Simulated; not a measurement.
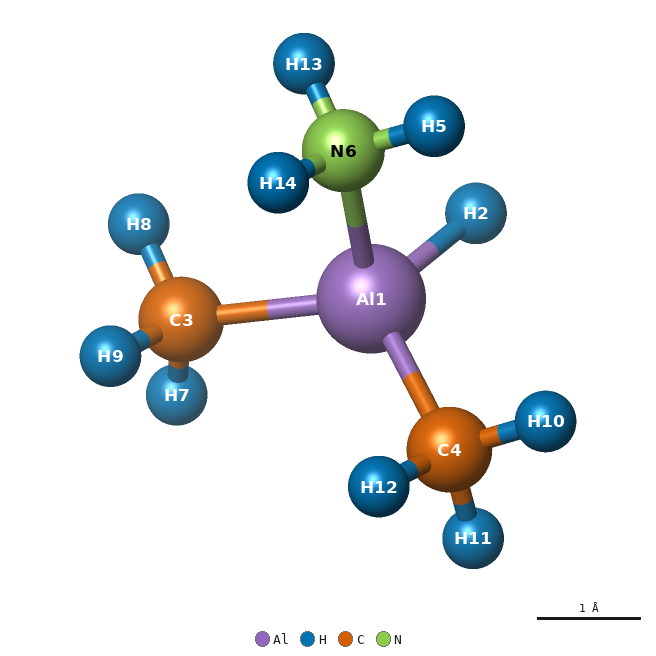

The view is orthographic, and the bar gives the scale. The geometry was computed by an optimisation with PBE0-D4/def2-TZVP.

Write Cartesian coordinates in Å in the frame of the picture: x to the right, y up, z towards the viewer, origin at the mean of the atomic positions.

```xyz
14
C2H10AlN
Al   0.37   0.03  -0.54
H    1.40   0.86  -1.47
C   -1.48  -0.17  -1.20
C    1.14  -1.44   0.54
H    0.99   1.71   1.36
N    0.10   1.47   0.92
H   -1.52  -0.91  -2.01
H   -1.89   0.76  -1.61
H   -2.17  -0.53  -0.43
H    2.07  -1.17   1.04
H    1.37  -2.31  -0.09
H    0.45  -1.80   1.31
H   -0.28   2.32   0.52
H   -0.53   1.16   1.65
```

Timing: a run of the PBE0-D4/def2-TZVP calculation behind this (14 atoms in its input) took 88 s on 4 threads of Arm Neoverse V1. The host was shared, so the time is rough. The program was a development build.
